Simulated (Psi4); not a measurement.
# PBE0/6-311+G(d,p) (density fitting, sweep point 6) run of F3P (phosphorus trifluoride)

Aim: a single-point energy of F3P (phosphorus trifluoride). 

Program for the calculation: Psi4 1.11.

### Step 1. The structure to begin with

The species is F3P (4 atoms), typed as a singlet with charge 0. As SMILES, `FP(F)F`. The shape is that of a PBE0-D4/def2-TZVP optimisation.

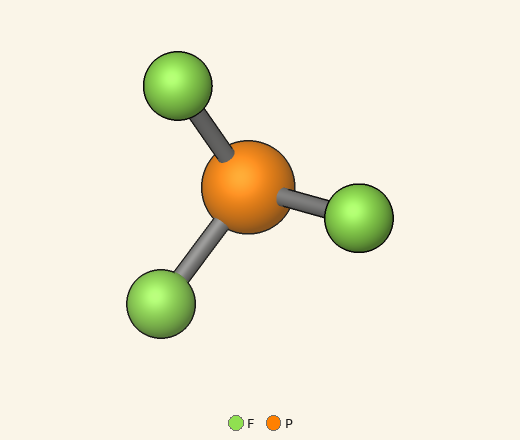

The structure, seen from a chosen angle (fluorine green, phosphorus orange).

### Step 2. A single-point energy at PBE0/6-311+G(d,p) (density fitting, sweep point 6)

Input file calc.inp:

```
memory 1.6 GB

molecule geom {
  0 1
  F      0.834400    -0.663200     0.874500
  P     -0.297500     0.314600     0.392300
  F     -1.061900    -0.696500    -0.536900
  F      0.525000     1.045200    -0.730000
  symmetry c1
}

set {
  basis    6-311+G**
  scf_type df
  guess    sap
}

e_tot, wfn = energy('pbe0', return_wfn=True)
print_variables()
```

Started as:

```console
psi4 calc.inp calc.out -n 1
```

calc.out:

```text
Psi4 1.11 release

   => Loading Basis Set <=

    Name: 6-311+G**
    Role: ORBITAL
    Keyword: BASIS

         ---------------------------------------------------------
                                   SCF
                              RKS Reference
                        1 Threads,   1525 MiB Core
         ---------------------------------------------------------

  ==> Geometry <==

    Molecular point group: c1
    Full point group: C1

    Geometry (in Angstrom), charge = 0, multiplicity = 1:

[... 160 lines left out ...]
                           Total Energy        Delta E     RMS |[F,P]|
[... 4 lines left out ...]
   @DF-RKS iter   4:  -640.64979263534360   -3.47377e-02   6.06471e-04 ADIIS/DIIS
[... 3 lines left out ...]
   @DF-RKS iter   8:  -640.65088179946042   -5.62227e-09   5.04805e-07 DIIS
[... 38 lines left out ...]
    Nuclear Repulsion Energy =            190.7620925006763457
[... 3 lines left out ...]
    Empirical Dispersion Energy =           0.0000000000000000
[... 17 lines left out ...]
 Dipole Y            :          0.1161563            0.1679184            0.2840747
[... 25 lines left out ...]
  "SCF TOTAL ENERGY"            =>    -640.650881799460
[... 5 lines left out ...]
  Array Variable Map:
  ----------------------------------------------------------------------------
  "CURRENT DIPOLE"              =>      -0.268472955580 ... 0.354255390479 1 by 3
  "SCF DIPOLE"                  =>      -0.268472955580 ... 0.354255390479 1 by 3
  "SCF TOTAL ENERGIES"          =>    -640.446148838788 ... -640.650881799460 1 by 8

    Psi4 run time: 0:00:02.47
```

Run time: 3.6 s. Hardware: 1 thread of Intel Xeon Platinum 8488C (Sapphire Rapids), shared host; peak memory 0.42 GiB.

### Step 3. Results

At PBE0/6-311+G** (density fitting, sweep point 6):

| quantity | value |
| --- | --- |
| total energy | -640.65088 Eh |
| dipole moment | 1.34 D |
| HOMO energy | -9.49 eV |
| LUMO energy | -0.58 eV |
| HOMO–LUMO gap | 8.90 eV |
